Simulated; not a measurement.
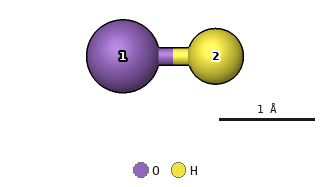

**Figure 1.** The structure as given in the input (ball-and-stick view, seen on its broad side; atoms are numbered from 1 in the order of the input).

# Run report: HO, single-point calculation

System: HO, multiplicity 2.
Method: MP2/def2-TZVP, UHF.

The geometry was optimised with PBE0/def2-SVP.

### Input file
```yaml
basis:
  gaussian: {orbitals: def2-TZVP}
crystal:
  periodic: [false, false, false]
  atoms:
    - symbol: O
      position_ang: [-0.471307, 0.970184, -0.203027]
    - symbol: H
      position_ang: [-1.205093, 1.066916, -0.839673]
magnetization: {spin_polarized: true, initial_magnetization: 1}
correlation: {method: mp2, frozen_orbitals: {H: 0, O: 1}}
```

Machine: 1 thread of Intel Xeon (Granite Rapids), 32 GiB of memory available, shared host.

Command:
```bash
dft run job.yaml --threads 1 --pin off --max-ram 3480MiB --events-out events.jsonl --progress --plain --runs-dir runs
```

### What the program printed
```
Functional definition: HF
  name "HF"
  exchange = exact_x
  correlation = 0
252 factors; integrals over basis functions are off by at most 2.0e-3 eV
mean field evaluation 1: about -2051.8316 eV, gradient 1.2e1 eV
mean field evaluation 2: about -2051.8315 eV, gradient 1.2e1 eV
mean field evaluation 4: about -2052.3292 eV, gradient 1.3e0 eV
mean field evaluation 8: about -2052.3366 eV, gradient 5.5e-4 eV
mean field evaluation 16: about -2052.3366 eV, gradient 1.4e-5 eV
mean field -2052.33663366 eV, -75.4219801632 hartree, gradient 1.9e-6 eV, S^2 0.756487; 2 other end points of the search recorded, 0 dependent functions left out
1 core orbitals not correlated: weight in the atoms' cores, before any rotation towards them, 1.000 or more for the frozen orbitals, at most 0.000 for the correlated occupied ones
reference -2052.33663366 eV, -75.4219801632 hartree; 4, 3 occupied and 32, 33 virtual orbitals, 252 factors
second order -5.32280369 eV of doubles, -0.00000000 eV of singles
Total energy: -2057.65943735 eV, -75.6175895911 hartree
```

### Summary

```csv
quantity,value
outcome,converged
total energy,−75.617590 hartree
SCF energy,−75.421980 hartree
MP2 energy,−75.617590 hartree
correlation energy,−0.195609 hartree
basis functions,37
⟨S²⟩,0.756
SCF solution under orbital rotations,stable
peak memory,0.084 GiB
```

The run behind this (2 atoms in its input) took 0.1 s of wall time on one thread of Intel Xeon 6975P-C (Granite Rapids). The machine was shared, and the program was a development build.
